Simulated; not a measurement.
## Is TaInCu in the AlB2 type a stable metal?

Question: is the lattice of TaInCu in the AlB2 type stable, and if so, what are its coupling constant and resistivity?

Calculated with an electronic-structure code; DFT PBEsol, scalar-relativistic, plane waves, PAW; PAW set soft_1.

The structure was built from a prototype and need not be the compound's stable phase.

### Step 1. Set-up

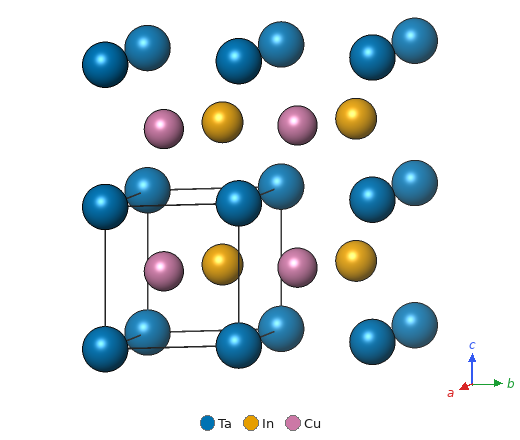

The starting structure, seen slightly off an axis (tantalum blue, indium orange, copper pink). 1×2×2 cells are drawn. Some periodic images of atoms are drawn too.

Structure file:

```cif
data_structure
_symmetry_space_group_name_H-M 'P 1'
_symmetry_Int_Tables_number 1
_cell_length_a 3.9489
_cell_length_b 3.9489
_cell_length_c 4.1463
_cell_angle_alpha 90.000
_cell_angle_beta 90.000
_cell_angle_gamma 120.000
_cell_volume 55.99
loop_
_atom_site_label
_atom_site_type_symbol
_atom_site_fract_x
_atom_site_fract_y
_atom_site_fract_z
_atom_site_occupancy
Ta1 Ta 0.00000 0.00000 0.00000 1
In2 In 0.33333 0.66667 0.50000 1
Cu3 Cu 0.66667 0.33333 0.50000 1
```

### Step 2. Relaxation

Lattice constant and positions set the bands and the force constants, so the cell is relaxed first.

The input, input.yaml:

```yaml
crystal:
  lattice:
    - [3.94887, 0.0, 0.0]
    - [-1.97444, 3.41983, 0.0]
    - [0.0, 0.0, 4.14632]
  atoms:
    - { symbol: Ta, position: [0.0, 0.0, 0.0] }
    - { symbol: In, position: [0.33333333, 0.66666667, 0.5] }
    - { symbol: Cu, position: [0.66666667, 0.33333333, 0.5] }
kpoints:
  mp_grid: { grid: [9, 9, 8] }
hamiltonian:
  xc: pbesol
  pseudopotentials: { kind: paw, paw: { folder: soft_1 }, xc_functional: pbe }
scf:
  occupations: { method: gaussian, width: 0.1 }
output:
  forces: true
  stress: true
  eigenvalues: true
relax:
  adjacent_minimum: "off"
  f_tol: 0.005
  max_steps: 80
  cell: { stress_tol: 0.05 }
```

The run is started by

```console
dft run input.yaml --threads 4 --pin off --max-ram 12288MiB --backend cpu --events-out ev --progress --plain --runs-dir out
```

Numbers of over 12 decimals in the logs are rounded to 6 here.

The program printed:

```text
Engine: dft, x86_64-unknown-linux-gnu
Pseudopotentials: kind: paw
Pseudopotential: Ta, paw, valence charge 13, recommended cutoff 420 eV (normal), soft_1/Ta.paw
Pseudopotential: In, paw, valence charge 13, recommended cutoff 420 eV (normal), soft_1/In.paw
Pseudopotential: Cu, paw, valence charge 19, recommended cutoff 420 eV (normal), soft_1/Cu.paw
Functional definition: PBEsol
  exchange = pbesol_x
  correlation = pbesol_c
Crystal: 3 atoms, lattice volume = 55.994 Å³
Basis set: ecut = 420 eV, 1105 PW (Γ), exchange–correlation on 54×54×60 points (8 copies of the dense FFT grid, shifted against one another)
Bands: 27, of which v1, the nominal top of the filled ones, is band 23 counted from 1 (22 counted from 0)
Symmetry: 12 space group operations
Space group: P-6m2 (ITA 187), of the structure as read, at distance tolerance 3.8e-5 Å
k-points: 60 of 648 (time reversal used)
Non-local potential: Ta, projectors of the file, l = 0: 3, l = 1: 2, l = 2: 2, l = 3: 1
Non-local potential: In, projectors of the file, l = 0: 2, l = 1: 2, l = 2: 2, l = 3: 1
Non-local potential: Cu, projectors of the file, l = 0: 3, l = 1: 2, l = 2: 3, l = 3: 1
PAW form: soft (Blöchl's): semilocal exchange-correlation on the pseudo side does not see the compensation charge
PAW frozen core: Ta, regenerated for the run's functional, and the local potential with it (the file was generated under x = pbe(κ = 0.804, μ = 0.219515), c = pbe(β = 0.066725))
PAW frozen core: In, regenerated for the run's functional, and the local potential with it (the file was generated under x = pbe(κ = 0.804, μ = 0.219515), c = pbe(β = 0.066725))
PAW frozen core: Cu, regenerated for the run's functional, and the local potential with it (the file was generated under x = pbe(κ = 0.804, μ = 0.219515), c = pbe(β = 0.066725))
PAW one-centre angular grid: Ta, 590 points (default); XC on 64 Gauss nodes
PAW one-centre angular grid: In, 590 points (default); XC on 64 Gauss nodes
PAW one-centre angular grid: Cu, 590 points (default); XC on 64 Gauss nodes
Initial density: superposition of atomic densities (chi_scale 0.1, normalization cell, long waves kept (reshape's long-wave potential 0.00 eV rms))
Initial wavefunctions: pseudopotential atomic-orbital guess
Functional: x = pbesol(κ = 0.804, μ = 0.123457), c = pbesol(β = 0.046)
SCF iter   1: F=—  HF=-21924.001549 eV  |F-HF|=—  |Δ(HF+E_count)|=         —  Δρ=4.55e-1  dr2=9.19e1  ethr=3.10e-3  ⟨swp⟩=5.2  Hψ=5787  notcnv=0
preconditioner: auto → Kerker (q_TF=auto, 2.631 Å⁻¹)  [metal: Δε(μ)=0.007 eV  Ē_g=8.383 eV  σ=0.100 eV  W_gap=0.04  n_scr=20 (ndim 8)  ℏωp=26.7 eV  f_vac=0.000  D(μ)=5.35/eV (n_scr^D=70)]
SCF iter   2: F=—  HF=-21920.622033 eV  |F-HF|=—  |Δ(HF+E_count)|=    3.38e0  Δρ=2.08e-1  dr2=2.15e1  ethr=3.10e-3  ⟨swp⟩=2.1  Hψ=3606  notcnv=0  defer=2
SCF iter   3: F=—  HF=-21919.513921 eV  |F-HF|=—  |Δ(HF+E_count)|=    1.11e0  Δρ=8.98e-2  dr2=4.95e0  ethr=3.10e-3  ⟨swp⟩=2.0  Hψ=2616  notcnv=0  defer=1
SCF iter   4: F=—  HF=-21919.165795 eV  |F-HF|=—  |Δ(HF+E_count)|=   3.48e-1  Δρ=4.06e-2  dr2=1.12e0  ethr=3.10e-3  ⟨swp⟩=2.0  Hψ=2187  notcnv=0  defer=4
SCF iter   5: F=—  HF=-21919.039139 eV  |F-HF|=—  |Δ(HF+E_count)|=   1.27e-1  Δρ=1.40e-2  dr2=1.38e-1  ethr=2.49e-3  ⟨swp⟩=2.0  Hψ=2107  notcnv=0  defer=5
SCF iter   6: F=—  HF=-21919.019236 eV  |F-HF|=—  |Δ(HF+E_count)|=   1.99e-2  Δρ=5.51e-3  dr2=1.52e-2  ethr=3.06e-4  ⟨swp⟩=1.3  Hψ=1852  notcnv=0  defer=5
SCF iter   7: F=—  HF=-21919.018502 eV  |F-HF|=—  |Δ(HF+E_count)|=   7.34e-4  Δρ=1.02e-3  dr2=3.01e-4  ethr=3.39e-5  ⟨swp⟩=1.9  Hψ=2140  notcnv=0  defer=5
SCF iter   8: F=—  HF=-21919.018639 eV  |F-HF|=—  |Δ(HF+E_count)|=   1.37e-4  Δρ=1.06e-3  dr2=5.61e-4  ethr=6.70e-7  ⟨swp⟩=2.0  Hψ=2209  notcnv=0  defer=6
SCF iter   9: F=—  HF=-21919.018567 eV  |F-HF|=—  |Δ(HF+E_count)|=   7.15e-5  Δρ=1.58e-4  dr2=1.27e-5  ethr=6.70e-7  ⟨swp⟩=2.0  Hψ=2034  notcnv=0  defer=5
SCF iter  10: F=—  HF=-21919.018556 eV  |F-HF|=—  |Δ(HF+E_count)|=   1.12e-5  Δρ=1.89e-5  dr2=2.55e-7  ethr=2.83e-8  ⟨swp⟩=2.0  Hψ=1995  notcnv=0  defer=5
SCF iter  11: F=—  HF=-21919.018556 eV  |F-HF|=—  |Δ(HF+E_count)|=   5.80e-9  Δρ=2.34e-5  dr2=3.04e-7  ethr=2.22e-10  ⟨swp⟩=5.2  Hψ=5633  notcnv=0
SCF iter  12: F=-21919.018556 eV  HF=-21919.018556 eV  |F-HF|=9.89e-9  |Δ(HF+E_count)|=   4.85e-8  Δρ=4.15e-6  dr2=9.17e-9  ethr=2.22e-10  ⟨swp⟩=3.0  Hψ=5590  notcnv=0
SCF 1 converged in 12 iterations: F = -21919.018556 eV  dr2 = 9.17e-9
  greatest PAW one-centre occupation: 1.000 electrons in one spin orbital (limit 2), on the Cu atom at site 2 (counted from 0), in its partial waves of l = 0
relax step   1: F+E_penalty+E_count = -21919.01855604 eV  Δ(F+E_penalty+E_count) = +0.000e0 eV  max|allowed force component| = 1.141e-16 eV/Å  Δτ_max = 0.0000 Å  P = -1.779 GPa  Ω = 55.994 Å³  (12 SCF iters, dr2 threshold 1.00e-7 eV, accepted)
Crystal: 3 atoms, lattice volume = 54.607 Å³
Basis set: ecut = 420 eV, 1081 PW (Γ), exchange–correlation on 54×54×60 points (8 copies of the dense FFT grid, shifted against one another)
Initial density: handed on by an earlier stage of this run
Initial wavefunctions: those handed on with the density
iter 1 solved again at ethr=1.57e-4 eV; its pass at ethr=3.10e-3 eV (dr2=7.04e-2 eV) is discarded
SCF iter   1: F=—  HF=-21919.460406 eV  |F-HF|=—  |Δ(HF+E_count)|=         —  Δρ=1.22e-2  dr2=7.01e-2  ethr=1.57e-4  ⟨swp⟩=1.0  Hψ=7979  notcnv=0
preconditioner: auto → Kerker (q_TF=auto, 2.642 Å⁻¹)  [metal: Δε(μ)=0.024 eV  Ē_g=9.222 eV  σ=0.100 eV  W_gap=0.13  n_scr=20 (ndim 8)  ℏωp=27.1 eV  f_vac=0.000  D(μ)=1.57/eV (n_scr^D=8)]
SCF iter   2: F=—  HF=-21919.452757 eV  |F-HF|=—  |Δ(HF+E_count)|=   7.65e-3  Δρ=2.59e-3  dr2=6.33e-3  ethr=1.56e-4  ⟨swp⟩=2.0  Hψ=1915  notcnv=0
SCF iter   3: F=—  HF=-21919.451131 eV  |F-HF|=—  |Δ(HF+E_count)|=   1.63e-3  Δρ=2.18e-3  dr2=3.59e-3  ethr=1.41e-5  ⟨swp⟩=2.0  Hψ=1991  notcnv=0
SCF iter   4: F=—  HF=-21919.450619 eV  |F-HF|=—  |Δ(HF+E_count)|=   5.12e-4  Δρ=5.83e-4  dr2=1.64e-4  ethr=7.99e-6  ⟨swp⟩=2.0  Hψ=1939  notcnv=0
SCF iter   5: F=—  HF=-21919.450637 eV  |F-HF|=—  |Δ(HF+E_count)|=   1.80e-5  Δρ=1.37e-4  dr2=7.99e-6  ethr=3.64e-7  ⟨swp⟩=2.0  Hψ=2154  notcnv=0
SCF iter   6: F=—  HF=-21919.450649 eV  |F-HF|=—  |Δ(HF+E_count)|=   1.23e-5  Δρ=5.14e-5  dr2=1.52e-6  ethr=1.78e-8  ⟨swp⟩=2.0  Hψ=2484  notcnv=0
SCF iter   7: F=-21919.450650 eV  HF=-21919.450650 eV  |F-HF|=1.26e-7  |Δ(HF+E_count)|=   1.10e-6  Δρ=1.48e-5  dr2=1.97e-7  ethr=6.67e-10  ⟨swp⟩=5.9  Hψ=7145  notcnv=0
SCF 2 converged in 7 iterations: F = -21919.450650 eV  dr2 = 1.97e-7
[...]
SCF iter   4: F=—  HF=-21919.828644 eV  |F-HF|=—  |Δ(HF+E_count)|=   7.53e-4  Δρ=6.86e-4  dr2=2.32e-4  ethr=1.12e-5  ⟨swp⟩=2.0  Hψ=1975  notcnv=0
SCF iter   5: F=—  HF=-21919.828643 eV  |F-HF|=—  |Δ(HF+E_count)|=   1.91e-6  Δρ=1.73e-4  dr2=1.06e-5  ethr=5.15e-7  ⟨swp⟩=2.0  Hψ=2187  notcnv=0
SCF iter   6: F=—  HF=-21919.828657 eV  |F-HF|=—  |Δ(HF+E_count)|=   1.44e-5  Δρ=6.00e-5  dr2=2.03e-6  ethr=2.36e-8  ⟨swp⟩=2.0  Hψ=2637  notcnv=0
SCF iter   7: F=-21919.828658 eV  HF=-21919.828658 eV  |F-HF|=2.10e-7  |Δ(HF+E_count)|=   1.58e-6  Δρ=1.97e-5  dr2=2.94e-7  ethr=6.67e-10  ⟨swp⟩=3.0  Hψ=7481  notcnv=0
SCF 3 converged in 7 iterations: F = -21919.828658 eV  dr2 = 2.94e-7
relax step   3: F+E_penalty+E_count = -21919.82865828 eV  Δ(F+E_penalty+E_count) = -3.780e-1 eV  max|allowed force component| = 2.159e-16 eV/Å  Δτ_max = 0.0000 Å  P = -1.304 GPa  Ω = 53.302 Å³  energy of the carried Pulay correction = +6.458e-4 eV  (7 SCF iters, dr2 threshold 3.00e-7 eV, accepted)
[... from here on, the SCF cycles and remarks between the steps are left out ...]
relax step   4: F+E_penalty+E_count = -21920.18112572 eV  Δ(F+E_penalty+E_count) = -3.525e-1 eV  max|allowed force component| = 1.110e-16 eV/Å  Δτ_max = 0.0000 Å  P = -0.326 GPa  Ω = 51.893 Å³  energy of the carried Pulay correction = +1.003e-3 eV  (8 SCF iters, dr2 threshold 3.00e-7 eV, accepted)
relax step   5: F+E_penalty+E_count = -21920.54812913 eV  Δ(F+E_penalty+E_count) = -3.670e-1 eV  max|allowed force component| = 1.357e-16 eV/Å  Δτ_max = 0.0000 Å  P = +0.840 GPa  Ω = 50.514 Å³  energy of the carried Pulay correction = +1.362e-3 eV  (8 SCF iters, dr2 threshold 3.00e-7 eV, accepted)
relax step   6: F+E_penalty+E_count = -21920.86092824 eV  Δ(F+E_penalty+E_count) = -3.128e-1 eV  max|allowed force component| = 2.005e-16 eV/Å  Δτ_max = 0.0000 Å  P = +1.257 GPa  Ω = 49.596 Å³  energy of the carried Pulay correction = +1.584e-3 eV  (8 SCF iters, dr2 threshold 3.00e-7 eV, accepted)
relax step   7: F+E_penalty+E_count = -21920.94872866 eV  Δ(F+E_penalty+E_count) = -8.780e-2 eV  max|allowed force component| = 2.159e-16 eV/Å  Δτ_max = 0.0000 Å  P = +1.010 GPa  Ω = 49.377 Å³  energy of the carried Pulay correction = +1.584e-3 eV  (6 SCF iters, dr2 threshold 3.00e-7 eV, accepted)
relax step   8: F+E_penalty+E_count = -21920.95988617 eV  Δ(F+E_penalty+E_count) = -1.116e-2 eV  max|allowed force component| = 1.789e-16 eV/Å  Δτ_max = 0.0000 Å  P = -0.324 GPa  Ω = 49.800 Å³  energy of the carried Pulay correction = +1.469e-3 eV  (7 SCF iters, dr2 threshold 3.00e-7 eV, accepted)
relax step   9: F+E_penalty+E_count = -21920.96006536 eV  Δ(F+E_penalty+E_count) = -1.792e-4 eV  max|allowed force component| = 2.560e-16 eV/Å  Δτ_max = 0.0000 Å  P = -0.022 GPa  Ω = 49.703 Å³  energy of the carried Pulay correction = +1.499e-3 eV  (6 SCF iters, dr2 threshold 3.00e-7 eV, accepted)
relax step  10: F+E_penalty+E_count = -21920.96457829 eV  Δ(F+E_penalty+E_count) = -4.513e-3 eV  max|allowed force component| = 2.436e-16 eV/Å  Δτ_max = 0.0000 Å  P = +0.162 GPa  Ω = 49.703 Å³  stress off target by 2.70e-1 GPa  SCF on the basis re-selected at this cell (its energy is not comparable with the rows above)  (8 SCF iters)
relax step  11: F+E_penalty+E_count = -21920.96464704 eV  Δ(F+E_penalty+E_count) = -6.875e-5 eV  max|allowed force component| = 8.327e-17 eV/Å  Δτ_max = 0.0000 Å  P = +0.009 GPa  Ω = 49.751 Å³  energy of the carried Pulay correction = -1.507e-5 eV  (6 SCF iters, dr2 threshold 1.83e-7 eV, accepted)
iter 1 solved again at ethr=8.39e-9 eV; its pass at ethr=3.10e-3 eV (dr2=3.77e-6 eV) is discarded
SCF iter   1: F=—  HF=-21920.964669 eV  |F-HF|=—  |Δ(HF+E_count)|=         —  Δρ=2.63e-6  dr2=9.17e-10  ethr=8.39e-9  ⟨swp⟩=3.9  Hψ=10871  notcnv=0
preconditioner: auto → Kerker (q_TF=auto, 2.683 Å⁻¹)  [metal: Δε(μ)=0.058 eV  Ē_g=9.835 eV  σ=0.100 eV  W_gap=0.32  n_scr=20 (ndim 8)  ℏωp=28.4 eV  f_vac=0.000  D(μ)=1.43/eV (n_scr^D=8)]
SCF iter   2: F=—  HF=-21920.964666 eV  |F-HF|=—  |Δ(HF+E_count)|=   2.77e-6  Δρ=3.16e-6  dr2=2.79e-9  ethr=2.04e-12  ⟨swp⟩=2.8  Hψ=3377  notcnv=0
SCF iter   3: F=—  HF=-21920.964666 eV  |F-HF|=—  |Δ(HF+E_count)|=  8.73e-11  Δρ=5.18e-7  dr2=8.11e-11  ethr=2.04e-12  ⟨swp⟩=2.0  Hψ=2090  notcnv=0
SCF iter   4: F=—  HF=-21920.964666 eV  |F-HF|=—  |Δ(HF+E_count)|=  1.60e-10  Δρ=1.82e-7  dr2=1.65e-11  ethr=1.00e-12  ⟨swp⟩=2.0  Hψ=2959  notcnv=0
SCF iter   5: F=—  HF=-21920.964666 eV  |F-HF|=—  |Δ(HF+E_count)|=  7.28e-12  Δρ=7.47e-8  dr2=3.21e-12  ethr=1.00e-12  ⟨swp⟩=1.0  Hψ=1620  notcnv=0
SCF iter   6: F=-21920.964666 eV  HF=-21920.964666 eV  |F-HF|=1.46e-11  |Δ(HF+E_count)|=  7.28e-12  Δρ=3.24e-8  dr2=5.62e-13  ethr=1.00e-12  ⟨swp⟩=5.0  Hψ=6023  notcnv=0
SCF 12 converged in 6 iterations: F = -21920.964666 eV  dr2 = 5.62e-13
relax step  12: F+E_penalty+E_count = -21920.96466604 eV  Δ(F+E_penalty+E_count) = -1.900e-5 eV  max|allowed force component| = 8.635e-17 eV/Å  Δτ_max = 0.0000 Å  P = +0.009 GPa  Ω = 49.751 Å³  stress off target by 1.21e-2 GPa  SCF on the basis re-selected at this cell (its energy is not comparable with the rows above)  (6 SCF iters)
basis re-selected at this cell: Δ(F+E_penalty+E_count) = -1.900e-5 eV, ΔP = -0.000 GPa vs the last step (what re-selecting the basis moved, of the pressure what is left beyond the Pulay correction that the steps carried, after the strain that the cell walked since its last selection, with what the two solves' SCF thresholds leave and, on support functions, any second-order correction that the steps lacked; it is no m [...]
SCF converged after 6 iterations
Free energy (F): -21920.964666 eV
Harris-Foulkes:  -21920.964666 eV  (|F-HF|=1.46e-11)
Internal energy: -21920.957518 eV  (E = F + TS)
E sigma→0 (E₀):  -21920.961092 eV
Entropy (-TS):   -0.007148 eV (-2.383 meV/atom)
Fermi energy:    16.505858 eV
--- Per-component energies (eV) ---
  E_band       = -458.876527
  E_kinetic    = 876.924226
  E_local      = -6608.328555  (includes V_loc(G=0)·N_el)
  E_nonlocal   = 1207.095719
  E_hartree    = 2798.933951
  E_xc         = -530.736745
  E_vxc        = -414.254548  (∫ρ·V_xc dr)
  E_paw        = -14095.631130  (= ΣΔE_a)
  E_vpaw       = -1118.182510  (= ΣTr[D̂ρ^β])
  E_aug_tail   = 0.001225  (compensation charges beyond the density's cutoff)
  E_ewald      = -5569.872028
  E_core_change = 0.655819  (= ΣΔE_core)
  E_smearing   = -0.007148  (= −TS)
  E_closure    = 0.000000  (closes the sum)
  Σ components = -21920.964666   (vs F -21920.964666, Δ=0.00e0)
--- Forces (eV/Å), atoms counted from 1 ---
  atom   1  Ta    -0.00000000     0.00000000     0.00000000
  atom   2  In    -0.00000000    -0.00000000     0.00000000
  atom   3  Cu     0.00000000     0.00000000     0.00000000
  max |Σ_I F_I| component: 3.70e-17 eV/Å
--- Stress (GPa, compression-positive) ---
        0.012123       0.000000       0.000000
        0.000000       0.012123       0.000000
        0.000000       0.000000       0.002464
  P = ⅓ Tr σ = 0.0089 GPa (0.089 kbar)
--- Band table (eV; the first three rows and the last of 60) ---
  k-point 0: bands = [... 19 lower, 14.2003, 14.2003, 14.7038, 18.6989, 19.0536, 19.0536, 20.2110, 20.2110]
  k-point 1: bands = [... 19 lower, 14.5670, 14.5670, 15.1215, 17.9783, 17.9783, 18.8428, 21.2668, 21.4620]
  k-point 2: bands = [... 19 lower, 15.4155, 15.4155, 15.7258, 16.8410, 16.8410, 19.2046, 19.4410, 22.3822]
  k-point 59: bands = [... 19 lower, 14.2584, 14.4521, 15.2233, 15.6455, 17.6150, 19.2818, 19.4283, 20.1346]
--- Relaxed structure (10 steps of the walk, 10 accepted, 2 SCFs on fresh bases) ---
  F+E_penalty+E_count = -21920.96466604 eV   max|allowed force component| = 8.635e-17 eV/Å   (the final SCF, on the basis selected at the relaxed cell)
  cell:  # Å, volume = 49.7509 Å³
    - [4.385966, 3.2062789926205708e-6, 0.0]
    - [-2.192986, 3.798357, 0.0]
    - [0.0, 0.0, 2.986340]
  atoms:
    - { symbol: Ta, position: [0, 0, 0.0] }
    - { symbol: In, position: [0.333333, 0.666667, 0.5] }
    - { symbol: Cu, position: [0.666667, 0.333333, 0.5] }
```

It took 31 s on 4 threads of Intel Xeon Platinum 8559C (Emerald Rapids), shared host; peak memory 0.53 GiB.

The steps of the relaxation:

| step | energy less that of the first step (eV) | largest force component (eV/Å) | pressure (GPa) | volume (Å³) |
| --- | --- | --- | --- | --- |
| 1 | 0.0000 | 0.0000 | -1.78 | 55.99 |
| 2 | -0.4321 | 0.0000 | -1.61 | 54.61 |
| 3 | -0.8101 | 0.0000 | -1.30 | 53.30 |
| 4 | -1.1626 | 0.0000 | -0.33 | 51.89 |
| 5 | -1.5296 | 0.0000 | 0.84 | 50.51 |
| 6 | -1.8424 | 0.0000 | 1.26 | 49.60 |
| 7 | -1.9302 | 0.0000 | 1.01 | 49.38 |
| 8 | -1.9413 | 0.0000 | -0.32 | 49.80 |
| 9 | -1.9415 | 0.0000 | -0.02 | 49.70 |
| 10* | -1.9460 | 0.0000 | 0.16 | 49.70 |
| 11 | -1.9461 | 0.0000 | 0.01 | 49.75 |
| 12* | -1.9461 | 0.0000 | 0.01 | 49.75 |

Relaxation steps marked * repeat the geometry before them on a plane-wave basis chosen anew for their cell, so energy and pressure can jump there.

The run keeps the 12 symmetry operations that it works with, so distortions that break them were not tested.

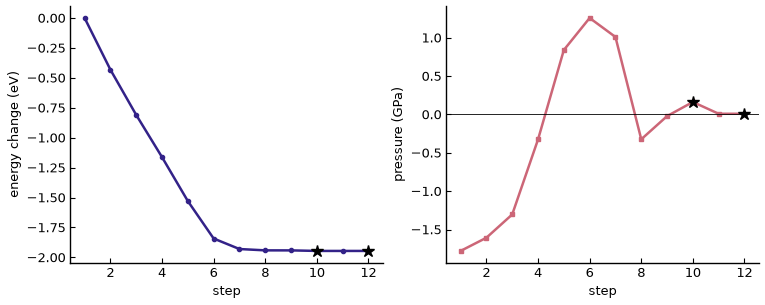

Energy and pressure along the relaxation. Stars mark steps on a basis chosen anew.

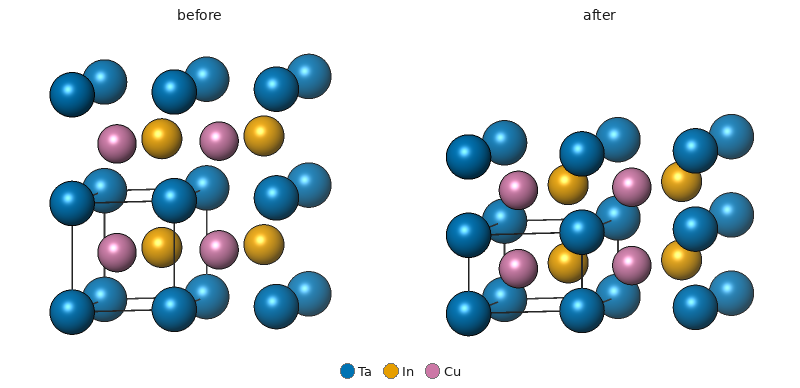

The structure before and after the relaxation, drawn at the same scale.

| cell as run | before | after | change |
| --- | --- | --- | --- |
| a (Å) | 3.949 | 4.386 | +11.1 % |
| b (Å) | 3.949 | 4.386 | +11.1 % |
| c (Å) | 4.146 | 2.986 | -28.0 % |
| volume (Å³/atom) | 18.66 | 16.58 | -11.1 % |

The relaxed structure:

```xyz
3
Lattice="4.3860 0.0000 0.0000 -2.1930 3.7984 0.0000 0.0000 0.0000 2.9863" Properties=species:S:1:pos:R:3 pbc="T T T"
Ta    0.0000    0.0000    0.0000
In    0.0000    2.5322    1.4932
Cu    2.1930    1.2661    1.4932
```

Numbers from this step:

* pressure: 0.008903 GPa
* volume per atom: 16.58 Å³/atom
* metallic on mesh: yes
* gap on the k-mesh: 0 eV

The largest force is now zero by symmetry and the largest stress component 0.012 GPa.

(Part 1 of 3 ends here.)

[Logs are printed without paths, hosts, clocks, repeated set-up lines and the standing remarks that a program may print on its own settings, such as how far it seeks lower states.]

[Hosts, paths, dates, database ids (printed as entryN), source tags and the programs' standing remarks are cut or masked in the printed files.]
